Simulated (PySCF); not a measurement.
## SiCl4: geometry relaxation

The run: geometry relaxation of SiCl4 (Silane, tetrachloro-), SMILES Cl[Si](Cl)(Cl)Cl. Method and program: B3LYP/pcSseg-1 tight geometry optimisation and Hessian, gas phase (PySCF 2.14.0).

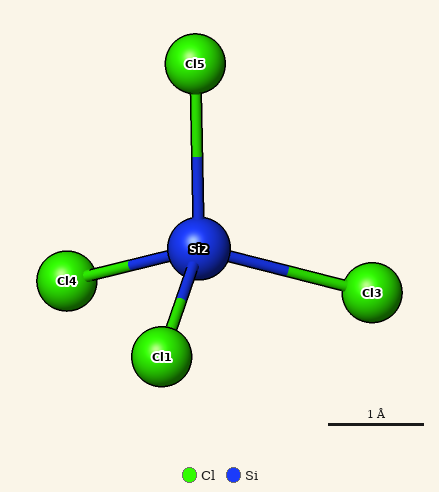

The structure as given in the input (ball-and-stick view, seen at a tilt; atoms are numbered from 1 in the order of the input).

**The input**
```
{"job": {"xc": "B3LYP", "basis": "pcSseg-1", "grid": 2, "temperatures": [500, 1000], "kind": "geom"}, "charge": 0, "multiplicity": 1}
Cl    -1.507281    -0.308544     1.277854
Si     0.006914     0.002221    -0.013701
Cl     0.103719    -1.530740    -1.316709
Cl    -0.309861     1.718625    -1.019002
Cl     1.740996     0.129847     1.002817
```

The first line tells a small driver script what to run in PySCF; the rest is the geometry in Å.

Hardware: 1 CPU thread, shared host.

Run as:
```bash
OMP_NUM_THREADS=1 python <driver script> task.json out
```

**What the program printed**
```
step   0  E = -57973.4687803 eV  max force = 0.64564
step   1  E = -57973.5142596 eV  max force = 0.12953
step   2  E = -57973.5164286 eV  max force = 0.01010
step   3  E = -57973.5164415 eV  max force = 0.00037
step   4  E = -57973.5164415 eV  max force = 0.00037
step   5  E = -57973.5164416 eV  max force = 0.00019
harmonic wavenumbers (cm-1): 144.1 144.3 217.0 217.1 217.3 405.2 602.9 603.1 603.2
```

**Trajectory as extended XYZ (Å, eV, eV/Å), 6 frames, from step=0 to step=5**
```
5
Properties=species:S:1:pos:R:3:forces:R:3 step=0 energy=-57973.46878
Cl   -1.5073   -0.3085    1.2779   -0.5608  -0.1153   0.4781
Si    0.0069    0.0022   -0.0137   -0.0023  -0.0005  -0.0014
Cl    0.1037   -1.5307   -1.3167    0.0357  -0.5690  -0.4822
Cl   -0.3099    1.7186   -1.0190   -0.1183   0.6375  -0.3731
Cl    1.7410    0.1298    1.0028    0.6456   0.0473   0.3787
5
Properties=species:S:1:pos:R:3:forces:R:3 step=1 energy=-57973.51426
Cl   -1.5373   -0.3147    1.3032    0.1128   0.0234  -0.0958
Si    0.0069    0.0023   -0.0139    0.0001  -0.0003   0.0005
Cl    0.1056   -1.5613   -1.3423   -0.0071   0.1141   0.0968
Cl   -0.3163    1.7529   -1.0388    0.0236  -0.1281   0.0745
Cl    1.7755    0.1323    1.0230   -0.1295  -0.0092  -0.0760
5
Properties=species:S:1:pos:R:3:forces:R:3 step=2 energy=-57973.51643
Cl   -1.5322   -0.3136    1.2991    0.0087   0.0018  -0.0074
Si    0.0069    0.0023   -0.0138    0.0003   0.0003  -0.0001
Cl    0.1053   -1.5562   -1.3381   -0.0006   0.0086   0.0078
Cl   -0.3152    1.7471   -1.0355    0.0017  -0.0101   0.0057
Cl    1.7697    0.1319    1.0197   -0.0101  -0.0006  -0.0061
5
Properties=species:S:1:pos:R:3:forces:R:3 step=3 energy=-57973.51644
Cl   -1.5318   -0.3136    1.2986    0.0000   0.0001   0.0003
Si    0.0069    0.0023   -0.0138   -0.0002  -0.0003   0.0001
Cl    0.1053   -1.5558   -1.3377    0.0001  -0.0002   0.0000
Cl   -0.3152    1.7467   -1.0352   -0.0001   0.0001  -0.0004
Cl    1.7692    0.1318    1.0193    0.0002   0.0003   0.0001
5
Properties=species:S:1:pos:R:3:forces:R:3 step=4 energy=-57973.51644
Cl   -1.5318   -0.3136    1.2986    0.0000   0.0001   0.0003
Si    0.0069    0.0023   -0.0138   -0.0002  -0.0003   0.0001
Cl    0.1053   -1.5558   -1.3377    0.0001  -0.0002   0.0000
Cl   -0.3152    1.7467   -1.0352   -0.0001   0.0001  -0.0004
Cl    1.7692    0.1318    1.0193    0.0002   0.0003   0.0001
5
Properties=species:S:1:pos:R:3:forces:R:3 step=5 energy=-57973.51644
Cl   -1.5318   -0.3136    1.2987    0.0001   0.0001   0.0001
Si    0.0069    0.0023   -0.0138    0.0000   0.0000   0.0000
Cl    0.1053   -1.5558   -1.3377    0.0000  -0.0001   0.0002
Cl   -0.3152    1.7467   -1.0352   -0.0001  -0.0001  -0.0002
Cl    1.7692    0.1318    1.0194    0.0000   0.0002  -0.0001
```

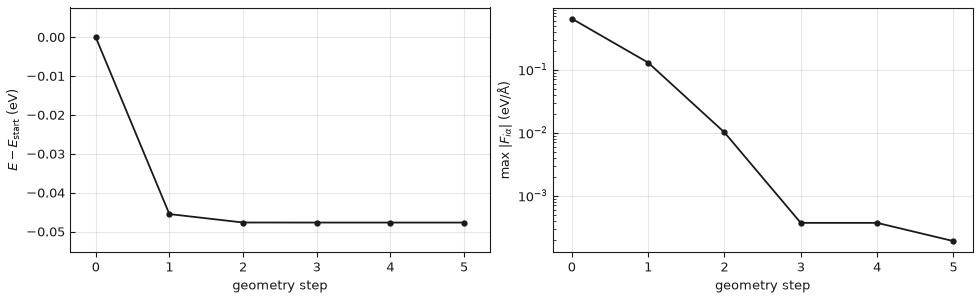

Progress of the relaxation, step by step (steps are counted from 0).

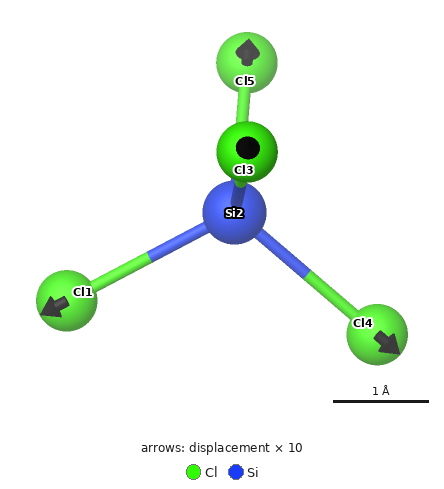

The starting structure with the displacements as black arrows, magnified 10 times (ball-and-stick view, seen at a tilt). The two geometries are laid on each other by the best rigid fit. After 5 geometry steps the energy has fallen by 0.048 eV. The largest force component goes from 0.65 to 0.00019 eV/Å. The largest moves after the best rigid fit, 0.033 Å, are those of Cl1, Cl3, Cl4 and Cl5. Si stays in place. Among the contacts that change: Cl1–Si2 2.014 → 2.047 Å. (Atoms are counted from 1 in the order of the input.)

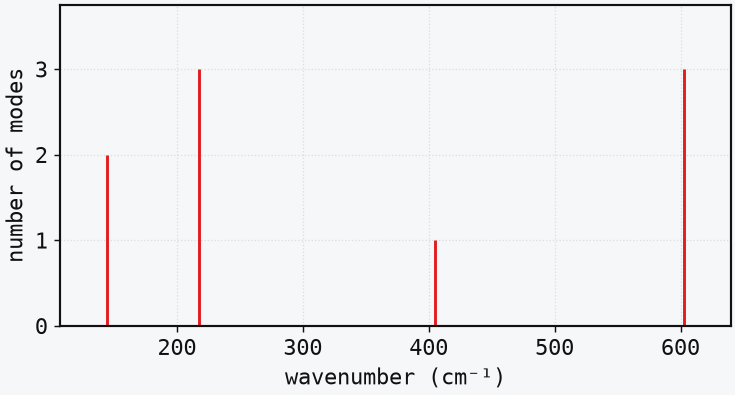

Harmonic vibrational wavenumbers from the force constants; neighbouring modes closer than 3 cm⁻¹ are counted in one stick. 9 modes from 144 to 603 cm⁻¹, none imaginary.

**Key numbers**

- outcome: converged
- wavenumbers, lowest and highest: 144 and 603 cm⁻¹
- wall time: 3.9 min
- peak memory: 0.59 GiB

Hardware used: one thread of Arm Neoverse V2. The machine was shared with other jobs.
